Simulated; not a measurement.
## Run report: AlBSiH4O, molecular dynamics (part 1 of 3)

- system: AlBSiH4O
- method: RKS B3LYP/def2-SVP

It belongs to a series of runs on one base structure; here: dynamics from the highest image of the converged band. Figures and captions count atoms from 1; the log counts them from 0 in places.

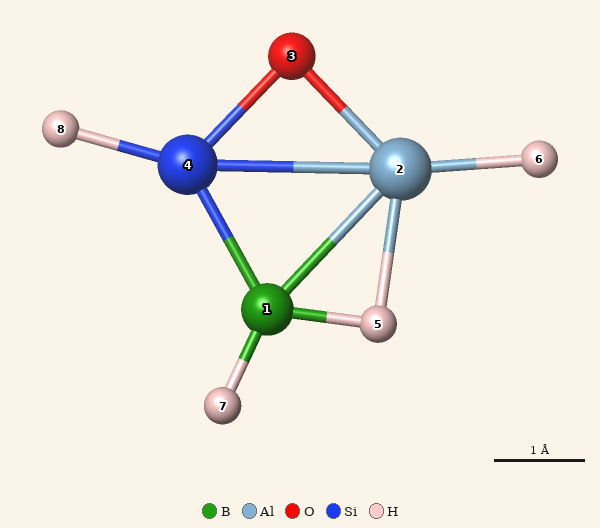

Figure 1. The structure as given in the input (ball-and-stick view, seen on its broad side; atoms are numbered from 1 in the order of the input). Sticks mark near contacts.

Input
```yaml
crystal:
  periodic: [false, false, false]
  atoms:
    - { symbol: B, position_ang: [0.162476, -0.037394, -1.098562] }
    - { symbol: Al, position_ang: [-0.15372, 1.045174, 0.76434] }
    - { symbol: O, position_ang: [-0.235375, -0.430623, 1.723482] }
    - { symbol: Si, position_ang: [0.010391, -1.282997, 0.278514] }
    - { symbol: H, position_ang: [0.095375, 1.207448, -0.97978] }
    - { symbol: H, position_ang: [-0.280194, 2.532349, 1.222478] }
    - { symbol: H, position_ang: [0.342252, -0.274938, -2.260672] }
    - { symbol: H, position_ang: [0.058806, -2.759009, 0.350209] }
basis:
  gaussian: { orbitals: def2-SVP }
hamiltonian:
  xc: b3lyp
md:
  timestep: 0.5
  n_steps: 200
  ensemble: nve
  temperature: 100.0
  initial_velocities: maxwell_boltzmann
  seed: 6710
```

Launched with:
```bash
dft run input.yaml --threads 2 --pin off --max-ram 3072MiB --backend cpu --events-out ev --progress --plain --runs-dir out
```

What the program printed
```
Engine: dft, x86_64-unknown-linux-gnu
Functional definition: B3LYP
  parameter a0 = 0.2
  parameter ax = 0.72
  parameter ac = 0.81
  exchange = (1 - a0 - ax)*slater_x + ax*b88_x + a0*exact_x
  correlation = (1 - ac)*vwn_rpa_c + ac*lyp_c
863 factors; integrals over basis functions are off by at most 5.5e-4 eV
mean field evaluation 1: about -17248.1919 eV, gradient 6.1e1 eV
mean field evaluation 2: about -17213.5560 eV, gradient 1.3e2 eV
mean field evaluation 4: about -17256.3690 eV, gradient 1.3e1 eV
mean field evaluation 8: about -17257.0154 eV, gradient 1.2e-1 eV
mean field evaluation 16: about -17257.0155 eV, gradient 1.7e-5 eV
mean field -17257.01547772 eV, -634.1836215811 hartree, gradient 1.7e-5 eV, S^2 0.000000; 0 other end points of the search recorded, 0 dependent functions left out
the calculation of the forces begins
reference -17257.01573015 eV, -634.1836308576 hartree; 22, 22 occupied and 62, 62 virtual orbitals, 863 factors
md step     0: t =     0.00 fs  T =   100.0 K  F+E_penalty+E_count = -17257.01547772 eV  E_kin = 0.077556 eV  conserved = -17256.93792172 eV  (27 SCF iters)
these checks for a lower state are left out or cut short: starts, cluster_reference, orbital_swaps, neighbouring_geometries, increment
863 factors; integrals over basis functions are off by at most 5.6e-4 eV
mean field -17257.01459884 eV, -634.1835892826 hartree, gradient 1.5e-5 eV, S^2 0.000000; 0 other end points of the search recorded, 0 dependent functions left out
the calculation of the forces begins
reference -17257.01485144 eV, -634.1835985655 hartree; 22, 22 occupied and 62, 62 virtual orbitals, 863 factors
md step     1: t =     0.50 fs  T =    98.9 K  F+E_penalty+E_count = -17257.01459884 eV  E_kin = 0.076689 eV  conserved = -17256.93791001 eV  (26 SCF iters)
[... from here on the SCF iterations and repeated set-up lines of each step are left out, up to the last step ...]
md step     2: t =     1.00 fs  T =    95.7 K  F+E_penalty+E_count = -17257.01212666 eV  E_kin = 0.074244 eV  conserved = -17256.93788268 eV  (26 SCF iters)
md step     3: t =     1.50 fs  T =    91.1 K  F+E_penalty+E_count = -17257.00848525 eV  E_kin = 0.070640 eV  conserved = -17256.93784545 eV  (26 SCF iters)
md step     4: t =     2.00 fs  T =    85.7 K  F+E_penalty+E_count = -17257.00425938 eV  E_kin = 0.066454 eV  conserved = -17256.93780491 eV  (26 SCF iters)
md step     5: t =     2.50 fs  T =    80.4 K  F+E_penalty+E_count = -17257.00008910 eV  E_kin = 0.062321 eV  conserved = -17256.93776826 eV  (26 SCF iters)
md step     6: t =     3.00 fs  T =    75.8 K  F+E_penalty+E_count = -17256.99656252 eV  E_kin = 0.058823 eV  conserved = -17256.93773987 eV  (26 SCF iters)
md step     7: t =     3.50 fs  T =    72.7 K  F+E_penalty+E_count = -17256.99413108 eV  E_kin = 0.056407 eV  conserved = -17256.93772405 eV  (26 SCF iters)
md step     8: t =     4.00 fs  T =    71.3 K  F+E_penalty+E_count = -17256.99304610 eV  E_kin = 0.055324 eV  conserved = -17256.93772253 eV  (26 SCF iters)
md step     9: t =     4.50 fs  T =    71.7 K  F+E_penalty+E_count = -17256.99333103 eV  E_kin = 0.055596 eV  conserved = -17256.93773502 eV  (26 SCF iters)
md step    10: t =     5.00 fs  T =    73.5 K  F+E_penalty+E_count = -17256.99478700 eV  E_kin = 0.057028 eV  conserved = -17256.93775903 eV  (26 SCF iters)
md step    11: t =     5.50 fs  T =    76.4 K  F+E_penalty+E_count = -17256.99703169 eV  E_kin = 0.059241 eV  conserved = -17256.93779046 eV  (26 SCF iters)
md step    12: t =     6.00 fs  T =    79.6 K  F+E_penalty+E_count = -17256.99956517 eV  E_kin = 0.061742 eV  conserved = -17256.93782343 eV  (25 SCF iters)
md step    13: t =     6.50 fs  T =    82.5 K  F+E_penalty+E_count = -17257.00185839 eV  E_kin = 0.064005 eV  conserved = -17256.93785299 eV  (26 SCF iters)
md step    14: t =     7.00 fs  T =    84.5 K  F+E_penalty+E_count = -17257.00344550 eV  E_kin = 0.065573 eV  conserved = -17256.93787293 eV  (26 SCF iters)
md step    15: t =     7.50 fs  T =    85.3 K  F+E_penalty+E_count = -17257.00401596 eV  E_kin = 0.066137 eV  conserved = -17256.93787879 eV  (26 SCF iters)
md step    16: t =     8.00 fs  T =    84.6 K  F+E_penalty+E_count = -17257.00348378 eV  E_kin = 0.065616 eV  conserved = -17256.93786819 eV  (26 SCF iters)
md step    17: t =     8.50 fs  T =    82.8 K  F+E_penalty+E_count = -17257.00202205 eV  E_kin = 0.064180 eV  conserved = -17256.93784188 eV  (26 SCF iters)
md step    18: t =     9.00 fs  T =    80.3 K  F+E_penalty+E_count = -17257.00005050 eV  E_kin = 0.062247 eV  conserved = -17256.93780384 eV  (25 SCF iters)
md step    19: t =     9.50 fs  T =    77.9 K  F+E_penalty+E_count = -17256.99817318 eV  E_kin = 0.060412 eV  conserved = -17256.93776088 eV  (25 SCF iters)
md step    20: t =    10.00 fs  T =    76.5 K  F+E_penalty+E_count = -17256.99707258 eV  E_kin = 0.059352 eV  conserved = -17256.93772059 eV  (28 SCF iters)
md step    21: t =    10.50 fs  T =    77.0 K  F+E_penalty+E_count = -17256.99738337 eV  E_kin = 0.059692 eV  conserved = -17256.93769123 eV  (25 SCF iters)
md step    22: t =    11.00 fs  T =    79.8 K  F+E_penalty+E_count = -17256.99956840 eV  E_kin = 0.061890 eV  conserved = -17256.93767838 eV  (25 SCF iters)
md step    23: t =    11.50 fs  T =    85.3 K  F+E_penalty+E_count = -17257.00383258 eV  E_kin = 0.066149 eV  conserved = -17256.93768383 eV  (25 SCF iters)
md step    24: t =    12.00 fs  T =    93.3 K  F+E_penalty+E_count = -17257.01009525 eV  E_kin = 0.072390 eV  conserved = -17256.93770519 eV  (25 SCF iters)
md step    25: t =    12.50 fs  T =   103.5 K  F+E_penalty+E_count = -17257.01802826 eV  E_kin = 0.080292 eV  conserved = -17256.93773643 eV  (25 SCF iters)
md step    26: t =    13.00 fs  T =   115.2 K  F+E_penalty+E_count = -17257.02714899 eV  E_kin = 0.089379 eV  conserved = -17256.93776996 eV  (24 SCF iters)
md step    27: t =    13.50 fs  T =   127.8 K  F+E_penalty+E_count = -17257.03694036 eV  E_kin = 0.099142 eV  conserved = -17256.93779824 eV  (25 SCF iters)
md step    28: t =    14.00 fs  T =   140.7 K  F+E_penalty+E_count = -17257.04696815 eV  E_kin = 0.109152 eV  conserved = -17256.93781592 eV  (26 SCF iters)
md step    29: t =    14.50 fs  T =   153.6 K  F+E_penalty+E_count = -17257.05696679 eV  E_kin = 0.119146 eV  conserved = -17256.93782034 eV  (31 SCF iters)
md step    30: t =    15.00 fs  T =   166.4 K  F+E_penalty+E_count = -17257.06688085 eV  E_kin = 0.129069 eV  conserved = -17256.93781209 eV  (30 SCF iters)
md step    31: t =    15.50 fs  T =   179.3 K  F+E_penalty+E_count = -17257.07685872 eV  E_kin = 0.139065 eV  conserved = -17256.93779392 eV  (31 SCF iters)
md step    32: t =    16.00 fs  T =   192.7 K  F+E_penalty+E_count = -17257.08720977 eV  E_kin = 0.149440 eV  conserved = -17256.93776982 eV  (31 SCF iters)
md step    33: t =    16.50 fs  T =   207.1 K  F+E_penalty+E_count = -17257.09834057 eV  E_kin = 0.160595 eV  conserved = -17256.93774526 eV  (31 SCF iters)
md step    34: t =    17.00 fs  T =   223.0 K  F+E_penalty+E_count = -17257.11068040 eV  E_kin = 0.172957 eV  conserved = -17256.93772292 eV  (31 SCF iters)
md step    35: t =    17.50 fs  T =   241.0 K  F+E_penalty+E_count = -17257.12462077 eV  E_kin = 0.186914 eV  conserved = -17256.93770651 eV  (31 SCF iters)
md step    36: t =    18.00 fs  T =   261.4 K  F+E_penalty+E_count = -17257.14046253 eV  E_kin = 0.202765 eV  conserved = -17256.93769777 eV  (30 SCF iters)
md step    37: t =    18.50 fs  T =   284.6 K  F+E_penalty+E_count = -17257.15838490 eV  E_kin = 0.220687 eV  conserved = -17256.93769760 eV  (30 SCF iters)
md step    38: t =    19.00 fs  T =   310.4 K  F+E_penalty+E_count = -17257.17843054 eV  E_kin = 0.240725 eV  conserved = -17256.93770593 eV  (31 SCF iters)
md step    39: t =    19.50 fs  T =   338.8 K  F+E_penalty+E_count = -17257.20050574 eV  E_kin = 0.262784 eV  conserved = -17256.93772204 eV  (31 SCF iters)
md step    40: t =    20.00 fs  T =   369.6 K  F+E_penalty+E_count = -17257.22439150 eV  E_kin = 0.286647 eV  conserved = -17256.93774470 eV  (27 SCF iters)
md step    41: t =    20.50 fs  T =   402.3 K  F+E_penalty+E_count = -17257.24976288 eV  E_kin = 0.311991 eV  conserved = -17256.93777237 eV  (30 SCF iters)
md step    42: t =    21.00 fs  T =   436.3 K  F+E_penalty+E_count = -17257.27621415 eV  E_kin = 0.338412 eV  conserved = -17256.93780260 eV  (30 SCF iters)
md step    43: t =    21.50 fs  T =   471.2 K  F+E_penalty+E_count = -17257.30329298 eV  E_kin = 0.365459 eV  conserved = -17256.93783411 eV  (30 SCF iters)
md step    44: t =    22.00 fs  T =   506.3 K  F+E_penalty+E_count = -17257.33053563 eV  E_kin = 0.392672 eV  conserved = -17256.93786376 eV  (29 SCF iters)
md step    45: t =    22.50 fs  T =   541.1 K  F+E_penalty+E_count = -17257.35751181 eV  E_kin = 0.419623 eV  conserved = -17256.93788893 eV  (30 SCF iters)
md step    46: t =    23.00 fs  T =   575.0 K  F+E_penalty+E_count = -17257.38386609 eV  E_kin = 0.445958 eV  conserved = -17256.93790762 eV  (30 SCF iters)
md step    47: t =    23.50 fs  T =   607.9 K  F+E_penalty+E_count = -17257.40934990 eV  E_kin = 0.471431 eV  conserved = -17256.93791913 eV  (30 SCF iters)
md step    48: t =    24.00 fs  T =   639.4 K  F+E_penalty+E_count = -17257.43383262 eV  E_kin = 0.495908 eV  conserved = -17256.93792457 eV  (30 SCF iters)
md step    49: t =    24.50 fs  T =   669.7 K  F+E_penalty+E_count = -17257.45728445 eV  E_kin = 0.519357 eV  conserved = -17256.93792715 eV  (30 SCF iters)
md step    50: t =    25.00 fs  T =   698.6 K  F+E_penalty+E_count = -17257.47973010 eV  E_kin = 0.541799 eV  conserved = -17256.93793103 eV  (30 SCF iters)
md step    51: t =    25.50 fs  T =   726.2 K  F+E_penalty+E_count = -17257.50118506 eV  E_kin = 0.563245 eV  conserved = -17256.93794028 eV  (30 SCF iters)
md step    52: t =    26.00 fs  T =   752.5 K  F+E_penalty+E_count = -17257.52159319 eV  E_kin = 0.583635 eV  conserved = -17256.93795769 eV  (30 SCF iters)
md step    53: t =    26.50 fs  T =   777.2 K  F+E_penalty+E_count = -17257.54078539 eV  E_kin = 0.602802 eV  conserved = -17256.93798336 eV  (30 SCF iters)
md step    54: t =    27.00 fs  T =   800.0 K  F+E_penalty+E_count = -17257.55847518 eV  E_kin = 0.620460 eV  conserved = -17256.93801486 eV  (29 SCF iters)
md step    55: t =    27.50 fs  T =   820.4 K  F+E_penalty+E_count = -17257.57429220 eV  E_kin = 0.636244 eV  conserved = -17256.93804813 eV  (30 SCF iters)
md step    56: t =    28.00 fs  T =   837.8 K  F+E_penalty+E_count = -17257.58784280 eV  E_kin = 0.649764 eV  conserved = -17256.93807839 eV  (29 SCF iters)
md step    57: t =    28.50 fs  T =   851.9 K  F+E_penalty+E_count = -17257.59877997 eV  E_kin = 0.660679 eV  conserved = -17256.93810097 eV  (29 SCF iters)
md step    58: t =    29.00 fs  T =   862.3 K  F+E_penalty+E_count = -17257.60686635 eV  E_kin = 0.668753 eV  conserved = -17256.93811366 eV  (29 SCF iters)
md step    59: t =    29.50 fs  T =   868.9 K  F+E_penalty+E_count = -17257.61201218 eV  E_kin = 0.673897 eV  conserved = -17256.93811524 eV  (28 SCF iters)
md step    60: t =    30.00 fs  T =   871.9 K  F+E_penalty+E_count = -17257.61428953 eV  E_kin = 0.676183 eV  conserved = -17256.93810680 eV  (30 SCF iters)
md step    61: t =    30.50 fs  T =   871.4 K  F+E_penalty+E_count = -17257.61391854 eV  E_kin = 0.675829 eV  conserved = -17256.93808972 eV  (30 SCF iters)
md step    62: t =    31.00 fs  T =   868.0 K  F+E_penalty+E_count = -17257.61123871 eV  E_kin = 0.673172 eV  conserved = -17256.93806670 eV  (30 SCF iters)
md step    63: t =    31.50 fs  T =   862.1 K  F+E_penalty+E_count = -17257.60666803 eV  E_kin = 0.668627 eV  conserved = -17256.93804065 eV  (29 SCF iters)
md step    64: t =    32.00 fs  T =   854.4 K  F+E_penalty+E_count = -17257.60065834 eV  E_kin = 0.662644 eV  conserved = -17256.93801393 eV  (29 SCF iters)
md step    65: t =    32.50 fs  T =   845.4 K  F+E_penalty+E_count = -17257.59365264 eV  E_kin = 0.655663 eV  conserved = -17256.93798959 eV  (29 SCF iters)
md step    66: t =    33.00 fs  T =   835.6 K  F+E_penalty+E_count = -17257.58604173 eV  E_kin = 0.648072 eV  conserved = -17256.93796981 eV  (30 SCF iters)
md step    67: t =    33.50 fs  T =   825.4 K  F+E_penalty+E_count = -17257.57812751 eV  E_kin = 0.640171 eV  conserved = -17256.93795654 eV  (30 SCF iters)
md step    68: t =    34.00 fs  T =   815.1 K  F+E_penalty+E_count = -17257.57009264 eV  E_kin = 0.632142 eV  conserved = -17256.93795084 eV  (30 SCF iters)
md step    69: t =    34.50 fs  T =   804.6 K  F+E_penalty+E_count = -17257.56198406 eV  E_kin = 0.624031 eV  conserved = -17256.93795287 eV  (30 SCF iters)
md step    70: t =    35.00 fs  T =   793.9 K  F+E_penalty+E_count = -17257.55371410 eV  E_kin = 0.615753 eV  conserved = -17256.93796131 eV  (30 SCF iters)
md step    71: t =    35.50 fs  T =   782.8 K  F+E_penalty+E_count = -17257.54508441 eV  E_kin = 0.607111 eV  conserved = -17256.93797345 eV  (29 SCF iters)
md step    72: t =    36.00 fs  T =   770.9 K  F+E_penalty+E_count = -17257.53583195 eV  E_kin = 0.597846 eV  conserved = -17256.93798557 eV  (30 SCF iters)
md step    73: t =    36.50 fs  T =   757.8 K  F+E_penalty+E_count = -17257.52569217 eV  E_kin = 0.587699 eV  conserved = -17256.93799290 eV  (30 SCF iters)
md step    74: t =    37.00 fs  T =   743.3 K  F+E_penalty+E_count = -17257.51447225 eV  E_kin = 0.576481 eV  conserved = -17256.93799161 eV  (29 SCF iters)
md step    75: t =    37.50 fs  T =   727.4 K  F+E_penalty+E_count = -17257.50211745 eV  E_kin = 0.564139 eV  conserved = -17256.93797882 eV  (30 SCF iters)
md step    76: t =    38.00 fs  T =   710.2 K  F+E_penalty+E_count = -17257.48875964 eV  E_kin = 0.550806 eV  conserved = -17256.93795347 eV  (30 SCF iters)
md step    77: t =    38.50 fs  T =   692.2 K  F+E_penalty+E_count = -17257.47473510 eV  E_kin = 0.536818 eV  conserved = -17256.93791661 eV  (31 SCF iters)
md step    78: t =    39.00 fs  T =   674.0 K  F+E_penalty+E_count = -17257.46056693 eV  E_kin = 0.522694 eV  conserved = -17256.93787255 eV  (27 SCF iters)
md step    79: t =    39.50 fs  T =   656.4 K  F+E_penalty+E_count = -17257.44690724 eV  E_kin = 0.509081 eV  conserved = -17256.93782627 eV  (31 SCF iters)
md step    80: t =    40.00 fs  T =   640.4 K  F+E_penalty+E_count = -17257.43445399 eV  E_kin = 0.496670 eV  conserved = -17256.93778426 eV  (30 SCF iters)
md step    81: t =    40.50 fs  T =   626.8 K  F+E_penalty+E_count = -17257.42385039 eV  E_kin = 0.486098 eV  conserved = -17256.93775236 eV  (30 SCF iters)
md step    82: t =    41.00 fs  T =   616.1 K  F+E_penalty+E_count = -17257.41558992 eV  E_kin = 0.477855 eV  conserved = -17256.93773494 eV  (30 SCF iters)
md step    83: t =    41.50 fs  T =   608.9 K  F+E_penalty+E_count = -17257.40994484 eV  E_kin = 0.472211 eV  conserved = -17256.93773396 eV  (30 SCF iters)
md step    84: t =    42.00 fs  T =   605.0 K  F+E_penalty+E_count = -17257.40693411 eV  E_kin = 0.469186 eV  conserved = -17256.93774835 eV  (30 SCF iters)
md step    85: t =    42.50 fs  T =   604.2 K  F+E_penalty+E_count = -17257.40633794 eV  E_kin = 0.468564 eV  conserved = -17256.93777403 eV  (30 SCF iters)
md step    86: t =    43.00 fs  T =   606.0 K  F+E_penalty+E_count = -17257.40775652 eV  E_kin = 0.469951 eV  conserved = -17256.93780576 eV  (30 SCF iters)
md step    87: t =    43.50 fs  T =   609.7 K  F+E_penalty+E_count = -17257.41069534 eV  E_kin = 0.472858 eV  conserved = -17256.93783712 eV  (30 SCF iters)
md step    88: t =    44.00 fs  T =   614.8 K  F+E_penalty+E_count = -17257.41466113 eV  E_kin = 0.476798 eV  conserved = -17256.93786286 eV  (30 SCF iters)
md step    89: t =    44.50 fs  T =   620.7 K  F+E_penalty+E_count = -17257.41924388 eV  E_kin = 0.481364 eV  conserved = -17256.93787981 eV  (30 SCF iters)
md step    90: t =    45.00 fs  T =   627.0 K  F+E_penalty+E_count = -17257.42416961 eV  E_kin = 0.486282 eV  conserved = -17256.93788747 eV  (30 SCF iters)
```

The B3LYP/def2-SVP dynamics run behind this (8 atoms in its input) took 6.5 min of wall time on 2 threads of Intel Xeon Platinum 8259CL (Skylake/Cascade Lake), with a peak memory of 0.18 GiB. The host was shared, so the time is rough. The program was a development build.
